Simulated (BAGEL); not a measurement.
# UHF/6-31G(d) (density fitting with qzvpp-jkfit, spherical functions) run of BSiH3BrO (SMILES [SiH3]O[B]Br)

What is the vertical ionisation energy of BSiH3BrO at UHF/6-31G* (density fitting with qzvpp-jkfit, spherical functions)? 

The results are computed with BAGEL 1.2.2.

### 1 The molecule

BSiH3BrO has 7 atoms, charge 0, and is taken as a doublet. SMILES: `[SiH3]O[B]Br`. The coordinates come from a PBE0-D4/def2-TZVP relaxation. This is one conformer, not always the lowest.

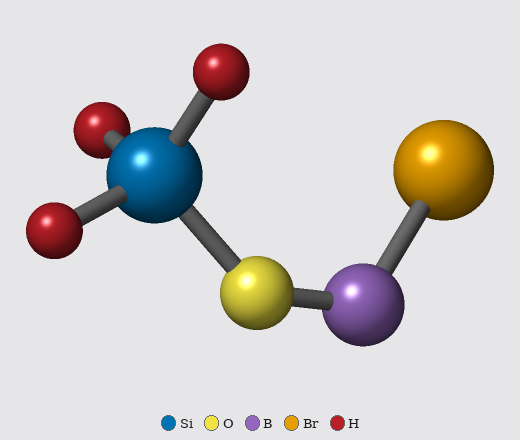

The structure, seen from a chosen angle (silicon blue, oxygen yellow, boron purple, bromine amber, hydrogen red).

### 2 A single-point energy at UHF/6-31G(d) (density fitting with qzvpp-jkfit, spherical functions)

File calc.json:

```json
{ "bagel": [

{
  "title": "molecule",
  "basis": "6-31gs.json",
  "df_basis": "qzvpp-jkfit",
  "angstrom": true,
  "geometry": [
    { "atom": "Si", "xyz": [    0.147400,    0.893500,   -0.014600 ] },
    { "atom": "O", "xyz": [   -0.619900,   -0.365400,    0.784800 ] },
    { "atom": "B", "xyz": [   -0.696600,   -1.669600,    0.627000 ] },
    { "atom": "Br", "xyz": [    0.183400,   -2.661900,   -0.781100 ] },
    { "atom": "H", "xyz": [   -0.341600,    0.946500,   -1.410800 ] },
    { "atom": "H", "xyz": [   -0.221300,    2.120300,    0.722900 ] },
    { "atom": "H", "xyz": [    1.610000,    0.668700,    0.026100 ] }
  ]
},
{
  "title": "uhf",
  "nopen": 1
},
{
  "title": "print",
  "file": "orbitals.molden",
  "orbitals": true
}

]}
```

The basis set 6-31G* is read from a file made from the Basis Set Exchange's data (not shown).

Run with:

```sh
$ BAGEL_NUM_THREADS=1 BAGEL calc.json > calc.out
```

Standard output:

```text
* using 1 threads per process

  ===============================================================
  ===============================================================

  *** Geometry ***

  { "atom" : "Si", "xyz" : [      0.278546,      1.688470,     -0.027590 ] },
  { "atom" : "O", "xyz" : [     -1.171441,     -0.690506,      1.483057 ] },
  { "atom" : "B", "xyz" : [     -1.316383,     -3.155087,      1.184858 ] },
  { "atom" : "Br", "xyz" : [      0.346576,     -5.030262,     -1.476065 ] },
  { "atom" : "H", "xyz" : [     -0.645530,      1.788626,     -2.666026 ] },
  { "atom" : "H", "xyz" : [     -0.418196,      4.006786,      1.366083 ] },
  { "atom" : "H", "xyz" : [      3.042459,      1.263660,      0.049322 ] },

  Number of auxiliary basis functions:      600

  Since a DF basis is specified, we compute 2- and 3-index integrals:
    o Being stored without compression. Storage requirement is 0.034 GB

  Number of basis functions:       84
  Number of electrons      :       65

    * METHOD: MOLECULE                             0.42

  *** Open-shell HF ***

  === Nuclear Repulsion ===
   271.7536500683

      * DIIS with orbital gradients will be used.

  === UHF iteration (6-31gs.json) ===
      0      -2962.19483248          0.03244333           0.23
      1      -2962.30479863          0.02372905           0.23
      2      -2962.34300481          0.01584512           0.23
      3      -2962.37250190          0.00120459           0.23
      4      -2962.37378025          0.00045447           0.23
      5      -2962.37397049          0.00018523           0.24
      6      -2962.37404358          0.00004958           0.23
      7      -2962.37405636          0.00001562           0.23
      8      -2962.37405894          0.00000695           0.24
      9      -2962.37405962          0.00000265           0.24
     10      -2962.37405969          0.00000110           0.24
     11      -2962.37405970          0.00000049           0.24
     12      -2962.37405970          0.00000019           0.23
     13      -2962.37405970          0.00000007           0.24
     14      -2962.37405970          0.00000004           0.24
     15      -2962.37405970          0.00000002           0.23
     16      -2962.37405970          0.00000001           0.24
     17      -2962.37405970          0.00000001           0.23
    * SCF iteration converged.

    * S^2 (UHF) is 0.7549

    * Permanent dipole moment:
           (   -0.096168,    -0.806766,    -0.030532) a.u.

    * METHOD: UHF                                  4.51

    * METHOD: PRINT                                0.02

  ===============================================================
```

Wall time 5.1 s (1 thread of Arm Neoverse V1, shared host); peak memory 0.16 GiB.

### 3 The singlet cation at the same level

File input.json:

```json
{ "bagel" : [

{
  "title" : "molecule",
  "basis" : "6-31gs.json",
  "df_basis" : "qzvpp-jkfit",
  "angstrom" : true,
  "geometry" : [
    { "atom" : "Si", "xyz" : [       0.147400,       0.893500,      -0.014600 ] },
    { "atom" : "O", "xyz" : [      -0.619900,      -0.365400,       0.784800 ] },
    { "atom" : "B", "xyz" : [      -0.696600,      -1.669600,       0.627000 ] },
    { "atom" : "Br", "xyz" : [       0.183400,      -2.661900,      -0.781100 ] },
    { "atom" : "H", "xyz" : [      -0.341600,       0.946500,      -1.410800 ] },
    { "atom" : "H", "xyz" : [      -0.221300,       2.120300,       0.722900 ] },
    { "atom" : "H", "xyz" : [       1.610000,       0.668700,       0.026100 ] }
  ]
},

{ "title" : "hf", "charge" : 1 },

{ "title" : "print", "file" : "orbitals.molden", "orbitals" : true }

]}
```

The basis set 6-31G* is read from a file made from the Basis Set Exchange's data (not shown).

Run with:

```sh
$ BAGEL_NUM_THREADS=1 BAGEL input.json > input.out
```

Standard output:

```text
* using 1 threads per process

  ===============================================================
  ===============================================================

  *** Geometry ***

  { "atom" : "Si", "xyz" : [      0.278546,      1.688470,     -0.027590 ] },
  { "atom" : "O", "xyz" : [     -1.171441,     -0.690506,      1.483057 ] },
  { "atom" : "B", "xyz" : [     -1.316383,     -3.155087,      1.184858 ] },
  { "atom" : "Br", "xyz" : [      0.346576,     -5.030262,     -1.476065 ] },
  { "atom" : "H", "xyz" : [     -0.645530,      1.788626,     -2.666026 ] },
  { "atom" : "H", "xyz" : [     -0.418196,      4.006786,      1.366083 ] },
  { "atom" : "H", "xyz" : [      3.042459,      1.263660,      0.049322 ] },

  Number of auxiliary basis functions:      600

  Since a DF basis is specified, we compute 2- and 3-index integrals:
    o Being stored without compression. Storage requirement is 0.034 GB

  Number of basis functions:       84
  Number of electrons      :       65

    * METHOD: MOLECULE                             0.42

  *** RHF ***

  === Nuclear Repulsion ===
   271.7536500683

      * DIIS with orbital gradients will be used.

  === RHF iteration (6-31gs.json) ===
      0      -2961.90247925          0.01704800           0.12
      1      -2962.00462506          0.01314954           0.11
      2      -2962.07328828          0.00136930           0.11
      3      -2962.07498560          0.00036614           0.11
      4      -2962.07509615          0.00011295           0.11
      5      -2962.07511113          0.00004773           0.11
      6      -2962.07511416          0.00002002           0.11
      7      -2962.07511505          0.00000622           0.11
      8      -2962.07511514          0.00000230           0.11
      9      -2962.07511515          0.00000120           0.11
     10      -2962.07511515          0.00000056           0.11
     11      -2962.07511516          0.00000021           0.11
     12      -2962.07511516          0.00000008           0.11
     13      -2962.07511516          0.00000004           0.11
     14      -2962.07511516          0.00000001           0.11
     15      -2962.07511516          0.00000000           0.11
    * SCF iteration converged.

    * Permanent dipole moment:
           (    0.661746,    -0.069657,    -0.922593) a.u.

    * METHOD: HF                                   2.12

    * METHOD: PRINT                                0.02

  ===============================================================
```

It took 2.7 s on 1 thread of Arm Neoverse V1, shared host; peak memory 0.16 GiB.

### 4 Results

At UHF/6-31G* (density fitting with qzvpp-jkfit, spherical functions):

| quantity | value |
| --- | --- |
| doublet BSiH3BrO: total energy | -2962.37406 Eh |
| doublet BSiH3BrO: dipole moment | 2.07 D |
| doublet BSiH3BrO: ⟨S²⟩ | 0.755 |
| singlet cation: total energy | -2962.07512 Eh |
| singlet cation: HOMO energy | -17.73 eV |
| singlet cation: LUMO energy | -6.78 eV |
| singlet cation: HOMO–LUMO gap | 10.95 eV |
| vertical ionisation energy (to the singlet cation) | 8.135 eV |

Removing an electron at fixed nuclei costs 8.13 eV (188 kcal/mol). Only the singlet of the ionised species was computed; a triplet could lie lower.
